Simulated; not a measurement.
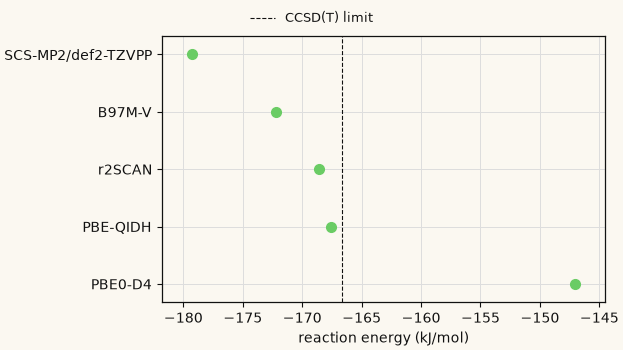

Electronic reaction energy of Si₂HCl₂F₃ (F[Si](F)(F)[SiH](Cl)Cl) + HF (F) → SiF₄ (F[Si](F)(F)F) + SiH₂Cl₂ (Cl[SiH2]Cl) (SMILES in brackets) at several levels (functionals in def2-TZVPP unless a basis is named), isolated molecules at PBE0-D4 triple-zeta geometries, minima by their frequencies, no zero-point or thermal terms. The line is frozen-core CCSD(T) at the basis limit (MP2 extrapolated from triple and quadruple zeta, plus CCSD(T) less MP2 in a smaller set). PBE-QIDH holds a correlation term that converges slowly with the basis, so part of the distance to the limit is basis error. No dispersion term is added to r2SCAN and PBE-QIDH. The distance of SCS-MP2/def2-TZVPP to the limit includes basis error. The limit lies 4.4 kJ/mol from CCSD(T)/def2-TZVPP, so the line itself is uncertain by a part of that.

Question: What range do the values span, the line included?

Answer: From −179.3 kJ/mol (SCS-MP2/def2-TZVPP) to −147.1 kJ/mol (PBE0-D4).

Question: What do zero-point energy and temperature add?

Answer: Zero-point change 2.7 kJ/mol; at 298.15 K and 1 bar the CCSD(T) limit plus thermal terms gives an enthalpy of reaction of −170.2 and a free energy of −164.3 kJ/mol (harmonic PBE0-D4 modes, ideal gas).
